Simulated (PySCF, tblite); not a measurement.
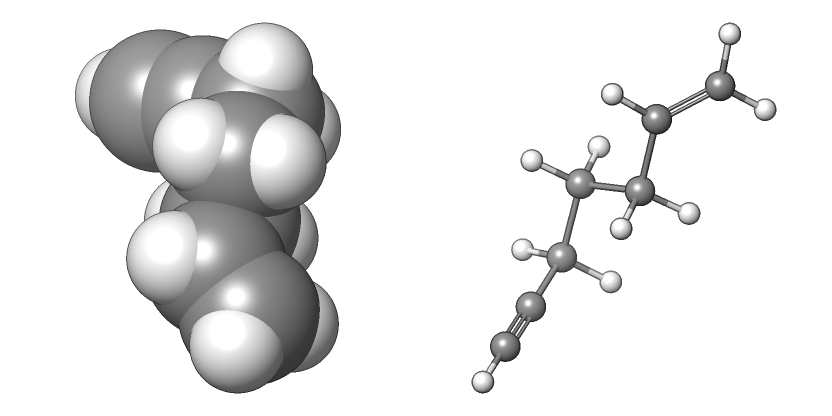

Two views of one molecule. Colours: carbon grey, hydrogen white.

The computed structure is the end point of a GFN2-xTB optimisation. A GFN2-xTB frequency run at this geometry shows a minimum.

What does the picture show?

Formula C₇H₁₀. SMILES: `C#CCCCC=C`. It has no ring. Among its groups: alkene, alkyne. The point group is C1. Coordination: 2 C linear; 3 C tetrahedral; 2 C trigonal planar.

The parts below concern this one geometry. Atoms keep their numbers from picture to picture.

### Shape

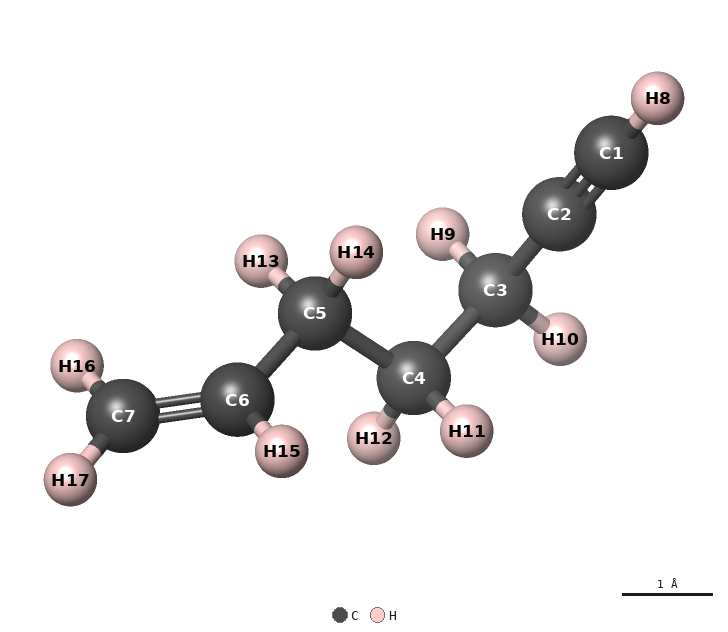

The atoms are numbered. A GFN2-xTB frequency run at this geometry shows a minimum.

What are the angles C2–C1–H8, C2–C3–C4, C2–C3–H9, C3–C4–C5, C3–C4–H12, C4–C3–H9, C4–C3–H10, C4–C5–C6, C4–C5–H13, C4–C5–H14, C5–C6–H15, C6–C7–H17?

```tsv
angle	degrees
C2–C1–H8	179.2
C2–C3–C4	111.7
C2–C3–H9	108.9
C3–C4–C5	111.6
C3–C4–H12	109.1
C4–C3–H9	109.7
C4–C3–H10	109.7
C4–C5–C6	111.2
C4–C5–H13	109.6
C4–C5–H14	108.4
C5–C6–H15	115.3
C6–C7–H17	122.2
```

### NMR shielding

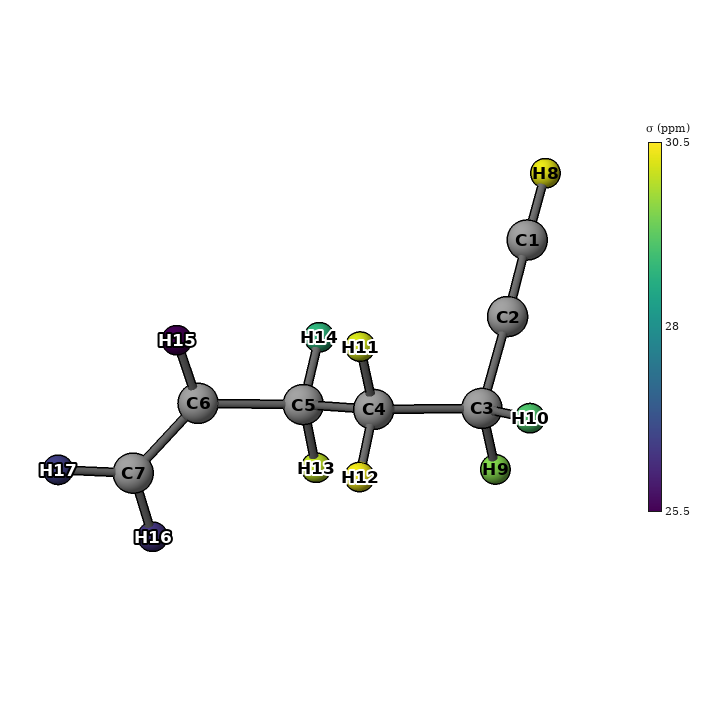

Atoms are coloured by their isotropic NMR shieldings (H only, the others grey). A GFN2-xTB frequency run at this geometry shows a minimum. Level of theory: GIAO PBE0/pcSseg-1 NMR shielding, non-relativistic, gas phase (PySCF 2.14.0).

**Which H atom is the most shielded (lowest chemical shift)?**

H12 (30.36 ppm).

**Which H atom is the least shielded (highest chemical shift)?**

H15 (25.52 ppm).

**How wide is the range of H shifts?**

4.84 ppm.

List the isotropic NMR shieldings of the H atoms.

```csv
atom,σ (ppm)
H8,30.29
H9,29.55
H10,29.11
H11,30.15
H12,30.36
H13,30.01
H14,28.75
H15,25.52
H16,26.30
H17,26.46
```

### Electronic properties

A GFN2-xTB frequency run at this geometry shows a minimum. Properties computed with PBE0/pcSseg-1, gas phase (PySCF 2.14.0).

**What is the LUMO energy (Kohn–Sham orbital)?**

0.45 eV.

**Give the HOMO energy (Kohn–Sham orbital) at this level.**

−7.34 eV.

**Give the dipole moment at this level.**

0.54 D.

### Charges

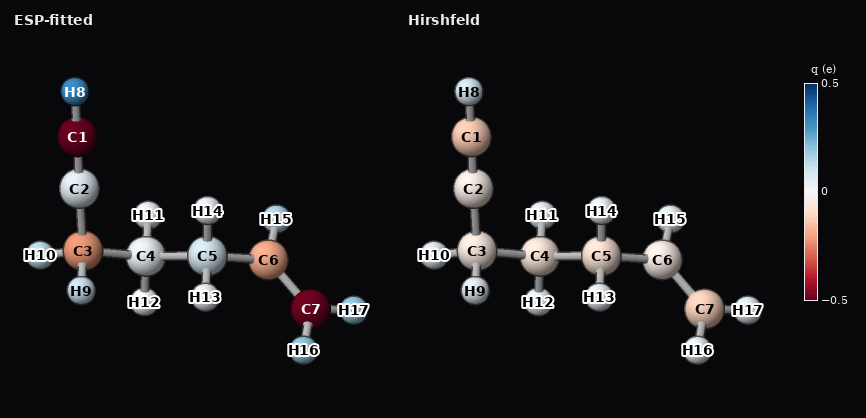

Atomic charges of one calculation by 2 schemes, on one colour scale. A GFN2-xTB frequency run at this geometry shows a minimum. Computed with PBE0/pcSseg-1 (PySCF 2.14.0).

**Which scheme gives the most polar picture (largest mean size of the charges)?**

The ESP-fitted charges are the largest in size here.

**On which atom do the schemes disagree most?**

On C1 (from −0.49 to −0.13 e); C7 (from −0.49 to −0.11 e).

List the charges (e), one line for each set of equivalent atoms.

| atom | ESP-fitted | Hirshfeld |
| --- | --- | --- |
| C1 | −0.49 | −0.13 |
| C2 | 0.06 | −0.03 |
| C3 | −0.22 | −0.05 |
| C4 | 0.03 | −0.06 |
| C5 | 0.08 | −0.07 |
| C6 | −0.19 | −0.03 |
| C7 | −0.49 | −0.11 |
| H8 | 0.32 | 0.09 |
| H9 | 0.11 | 0.05 |
| H10 | 0.12 | 0.06 |
| H11 | 0.03 | 0.04 |
| H12 | 0.02 | 0.04 |
| H13 | 0.04 | 0.04 |
| H14 | 0.03 | 0.04 |
| H15 | 0.14 | 0.04 |
| H16 | 0.20 | 0.04 |
| H17 | 0.19 | 0.04 |

Wall time with 17 atoms in the input: PBE0/pcSseg-1 NMR shielding in PySCF, 42 s, on one thread of Intel Xeon at 2.7 GHz. The hosts were shared, so the times are rough.
